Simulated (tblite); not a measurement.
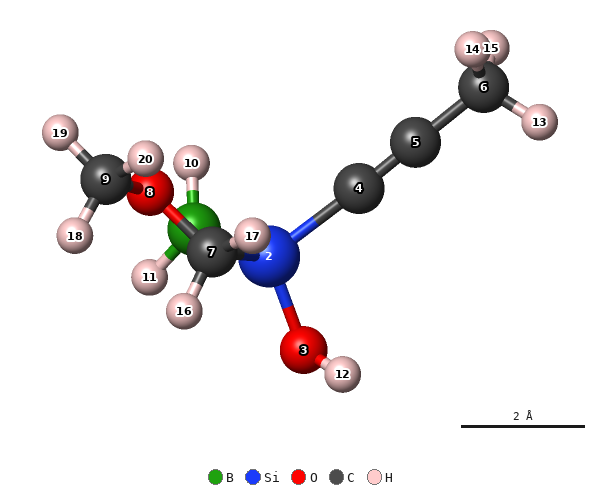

Figure 1. The structure as given in the input (ball-and-stick view, seen at a tilt; atoms are numbered from 1 in the order of the input).

Frequency calculation, with input and output: C$_{5}$H$_{11}$BO$_{2}$Si

System: C$_{5}$H$_{11}$BO$_{2}$Si.
Method: GFN2-xTB harmonic vibrations, gas phase (tblite 0.8.0).

It belongs to a series of runs on one base structure; here: H on Si replaced by CH2OCH3.

Input file
```
{"job": {"kind": "ir", "xc": "GFN2-xTB", "basis": "xTB"}, "charge": 0, "multiplicity": 1}
B     -0.252080    -2.648594    -0.596031
Si     0.124415    -1.112343     0.550936
O      0.335457    -1.635943     2.101488
C      1.579120    -0.024983     0.117793
C      2.511532     0.666453    -0.209749
C      3.630873     1.501679    -0.590197
C     -1.369512     0.121168     0.515128
O     -1.965523     0.002437    -0.768134
C     -3.034996     0.885384    -0.961565
H      0.154367    -2.692268    -1.690246
H     -0.900583    -3.550927    -0.234372
H      0.560085    -1.043806     2.815437
H      4.235054     1.741269     0.284837
H      3.271022     2.429194    -1.035495
H      4.253915     0.980318    -1.316750
H     -2.112214    -0.121973     1.290640
H     -1.064570     1.163893     0.684203
H     -3.838056     0.706225    -0.233593
H     -3.414857     0.713490    -1.967588
H     -2.708596     1.930004    -0.868262
```

The first line tells a small driver script what to run in tblite; the rest is the geometry in Å.

Hardware: 1 CPU thread, shared host.

Command:
```bash
OMP_NUM_THREADS=1 python <driver script> task.json out
```

Log
```
mode    cm-1     km/mol
  1     -21.6      0.00
  2      21.2      0.63
  3      66.0      3.28
  4      76.9      0.50
  5      80.4      0.54
  6     100.3      1.07
  7     123.1      0.22
  8     168.3      1.25
  9     184.0      2.05
 10     212.7      3.92
 11     224.7      7.12
 12     241.0      4.33
 13     275.7     75.84
 14     284.7     76.37
 15     330.0      4.56
 16     340.8     19.47
 17     375.6     37.19
 18     504.4     49.54
 19     655.1      1.84
 20     684.3     49.58
 21     720.4     78.63
 22     735.8     77.56
 23     778.6    111.22
 24     807.4    261.38
 25     847.2    112.85
 26     972.3     25.37
 27    1015.8      5.83
 28    1016.9      6.24
 29    1090.1      6.14
 30    1099.4     68.98
 31    1137.0      1.26
 32    1157.2      2.94
 33    1186.5     24.81
 34    1206.1     29.03
 35    1295.6     18.19
 36    1382.9      1.29
 37    1408.5      4.36
 38    1453.1      5.89
 39    1453.6      5.94
 40    1472.9      3.10
 41    1491.3      7.24
 42    1499.0      0.46
 43    2315.0    207.91
 44    2657.7     54.77
 45    2691.2    101.20
 46    2830.9    102.13
 47    2870.0     58.81
 48    2877.7     66.23
 49    2905.2     71.16
 50    3000.6     21.64
 51    3001.2     20.43
 52    3008.7     30.05
 53    3016.5     33.66
 54    3650.4      6.24
```

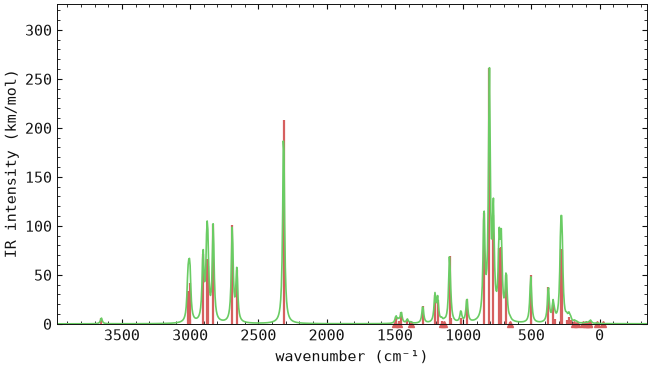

Figure 2. Harmonic infrared spectrum, unscaled: sticks (degenerate modes added up, dark ones marked on the axis) with a Lorentzian envelope of 16 cm⁻¹ full width, scaled to the tallest stick; imaginary modes are drawn at negative wavenumbers. 54 modes from 22i to 3650 cm⁻¹, 1 imaginary beyond 8i (22i cm⁻¹): not a clean minimum; so soft a mode can be a shallow saddle, an incomplete relaxation or noise of the force constants. The strongest line is at 807 cm⁻¹ (261 km/mol).

Key numbers

- outcome: converged
- total energy: −744.1194 eV
- zero-point energy: 92.9250 kcal/mol
- wall time: 0.71 s
- peak memory: 0.18 GiB

Hardware used: one thread of Arm Neoverse V2. The machine was shared with other jobs.
